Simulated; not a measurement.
AlH₄OF: several calculations on one system

### Relaxation

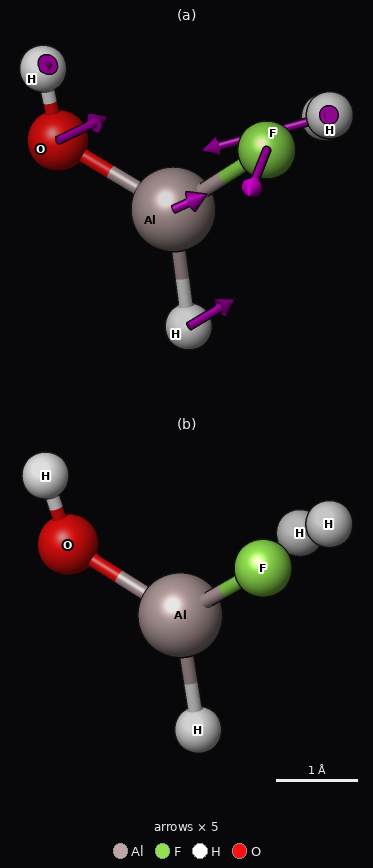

The structure of AlH4OF before (top) and after (bottom) a relaxation, at one scale. The purple arrows give the displacements, 5 times their true length.

The picture is a ball-and-stick view, seen at a tilt.

The run was meant to prepare an end point of a later path (reaction) calculation, from a guessed geometry; whether the relaxed structure still is that end point isn't judged here.

The calculation used RKS B3LYP/def2-SVP. Set-up: no spin polarisation; force threshold 0.03 eV/Å; at most 50 steps.

> Describe what moved and what it gained.

The largest move after the best rigid fit is that of an H atom, 0.32 Å. By element the largest moves are H 0.32 Å, F 0.27 Å, O 0.17 Å, Al 0.10 Å. Some distances before and after: H–H 0.719 → 0.763 Å, Al–F 1.681 → 1.673 Å, Al–H 1.557 → 1.561 Å. Bond angles that change, for instance: Al–O–H 124.6° → 127.6°, F–Al–O 117.6° → 119.9°. After 9 geometry steps the energy has fallen by 1.77 kcal/mol. The largest force component goes from 1.4 to 0.0081 eV/Å. Cost: 9.8 s on 1 thread of Intel(R) Xeon(R) 6975P-C (Granite Rapids), on a shared host, peak memory 0.15 GiB.

### Relaxation

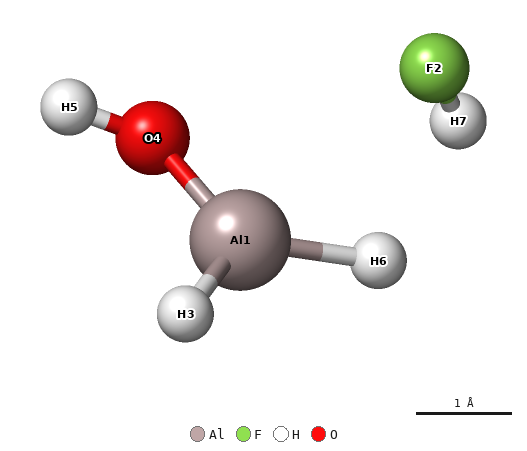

Starting structure of AlH4OF. Style: ball-and-stick. Shown at a tilt.

The run was meant to prepare an end point of a later path (reaction) calculation, from a guessed geometry; whether the relaxed structure still is that end point isn't judged here.

Computed with RKS B3LYP/def2-SVP.

Input
```yaml
crystal:
  periodic: [false, false, false]
  atoms:
    - { symbol: Al, position_ang: [-0.081063, 0.43227, -0.409044] }
    - { symbol: F, position_ang: [-0.012777, 0.276972, 2.465549] }
    - { symbol: H, position_ang: [1.217684, -0.260639, -0.980802] }
    - { symbol: O, position_ang: [-1.655224, -0.153994, -0.685021] }
    - { symbol: H, position_ang: [-1.891476, -0.995799, -1.083805] }
    - { symbol: H, position_ang: [-0.059806, 1.78776, 0.383672] }
    - { symbol: H, position_ang: [-0.165839, 1.126331, 2.119151] }
basis:
  gaussian: { orbitals: def2-SVP }
hamiltonian:
  xc: b3lyp
relax:
  f_tol: 0.03
  max_steps: 50
output:
  orbitals: {}
```

Launched with:
```bash
dft run input.yaml --threads 1 --pin off --max-ram 2048MiB --backend cpu --events-out ev --progress --plain --runs-dir out
```

Q: Where does the relaxation end?

A: After 8 geometry steps the energy has fallen by 0.271 eV. The largest force component goes from 0.29 to 0.021 eV/Å. The largest move after the best rigid fit is that of F2, 0.56 Å. Largest moves by element: F 0.56 Å, H 0.30 Å, Al 0.26 Å, O 0.11 Å. Near-neighbour distances that change, for instance: Al1–F2 2.880 → 2.090 Å, Al1–H7 2.623 → 2.207 Å, Al1–H6 1.570 → 1.615 Å, F2–H7 0.930 → 0.952 Å. New bonds form, among them: Al1–F2 (2.88 → 2.09 Å).

The structure at the end:

```xyz
7

Al   -0.1060    0.4187   -0.1485
F    -0.0174    0.1390    1.9207
H     1.2183   -0.2630   -0.6782
O    -1.6619   -0.1485   -0.5771
H    -1.8670   -0.9679   -1.0344
H    -0.1233    1.9476    0.3723
H    -0.0911    1.0870    1.9548
```

The end point in the same view:

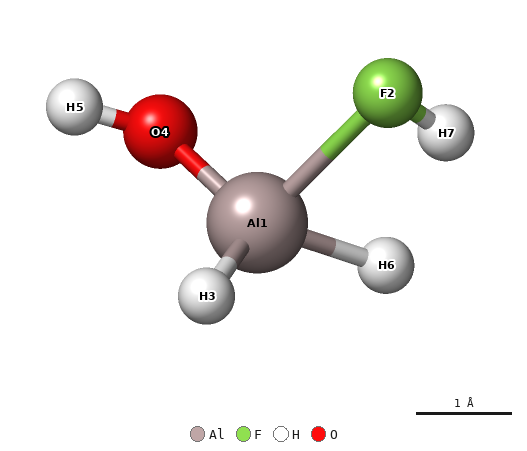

### Path

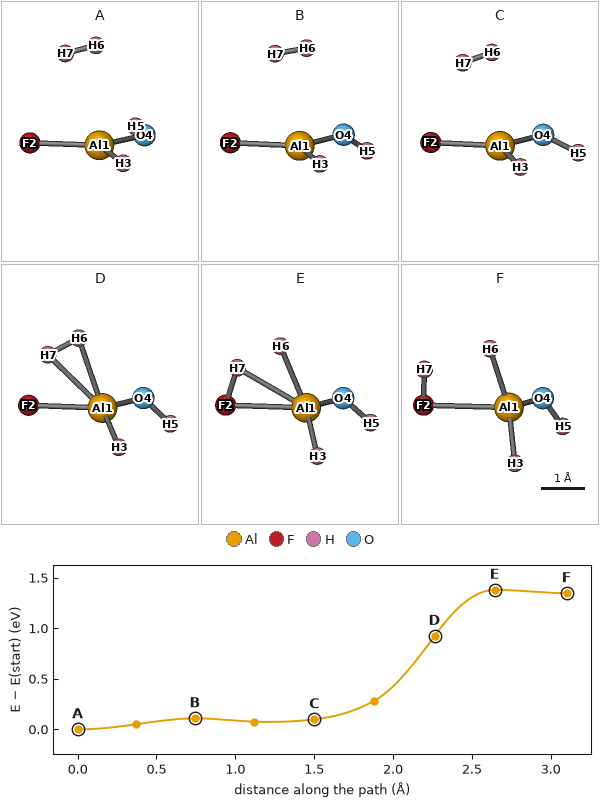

A nudged-elastic-band calculation for AlH₄OF, made up at the start of AlH2OF and H2. Images are numbered from 0 (start) to 8 (end). Frames A to F are images 0, 2, 4, 6, 7, 8. Style: ball-and-stick. Shown from a free direction.

All numbers below come from RKS B3LYP/def2-SVP. Settings: 7 movable images; climbing image; force threshold 0.05 eV/Å; iteration limit 60; starting path through a guess of the saddle point.

Q: Describe the mechanism and the energy profile.

A: The path has more than one stage, and so few images may leave a stage unresolved. Breaking: H6–H7 (0.76 → 1.26 at the top → 1.80 Å). Forming: Al1–H6 (2.48 → 1.69 at the top → 1.62 Å), F2–H7 (2.44 → 1.05 at the top → 0.95 Å). The highest point, image 7, lies 1.38 eV above the start and 0.03 eV above the end; the end is at +1.35 eV relative to the start. The band converged in 19 iterations. The largest component of the band force went from 2.8 to 0.045 eV/Å. The climbing image converged on the top of the path. Its vibrational analysis gives one imaginary mode (496i cm⁻¹), as a transition state must have.

Limits of the set-up: the start holds two separate molecules, 2.4 Å apart at their closest, whose relative position is a soft coordinate and is computed without a dispersion correction.
